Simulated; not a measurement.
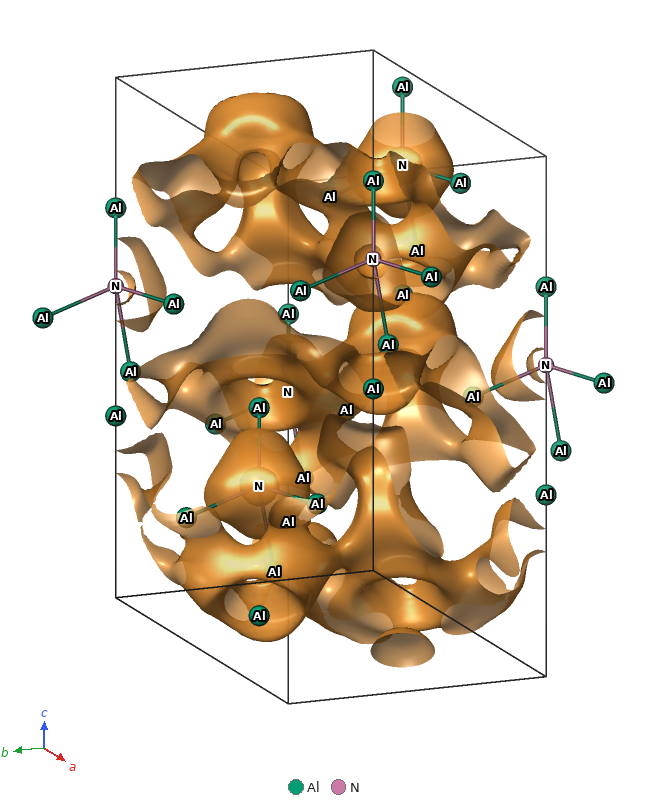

*Al$_{5}$N. Isosurface of the electron localisation function at 0.65 (orange), seen at an oblique angle. Only the valence region is drawn (cores and ρ < 0.01 e/Å³ removed). Sticks mark near contacts.*

Space group R3m; a structure generated by program, which may or may not match a known phase.

All numbers below come from DFT PBE, scalar-relativistic, plane waves, PAW.

Core electrons are frozen (PAW), and the valence fields are smoothed inside the atomic spheres.

```
Al N
1.0
     5.44324    0.00000    0.00000
    -2.72162    4.71398    0.00000
     0.00000    0.00000   12.78263
Al N
15 3
Direct
  0.16408 0.83592 0.17866
  0.83075 0.16925 0.51199
  0.49741 0.50259 0.84532
  0.16408 0.32816 0.17866
  0.83075 0.66149 0.51199
  0.49741 0.99482 0.84532
  0.67184 0.83592 0.17866
  0.33851 0.16925 0.51199
  0.00518 0.50259 0.84532
  0.66667 0.33333 0.08226
  0.33333 0.66667 0.41560
  0.00000 0.00000 0.74893
  0.33333 0.66667 0.01595
  0.00000 0.00000 0.34928
  0.66667 0.33333 0.68262
  0.33333 0.66667 0.26546
  0.00000 0.00000 0.59879
  0.66667 0.33333 0.93212
```

Q: What do the ELF domains correspond to?

A: The ELF exceeds this value in three regions on N in which the atom's valence shell and bonds are merged and sheets that run through the cell in two directions, counted in one cell of 18 atoms. Regions shared between cells count once.

Values along some short contacts:
Al–N (1.92 Å): the ELF peaks at about 0.90 between the atoms.

Timing: the PBE cell relaxation behind this (6 atoms in its input) took 1.9 min of wall time on one thread of Intel Xeon at 2.7 GHz, with a peak memory of 0.62 GiB. Launch command: `dft run input.yaml --threads 1 --pin off --max-ram 2560MiB --backend cpu --events-out ev --progress --plain --runs-dir out`. The host was shared with other jobs. The program was a development build.
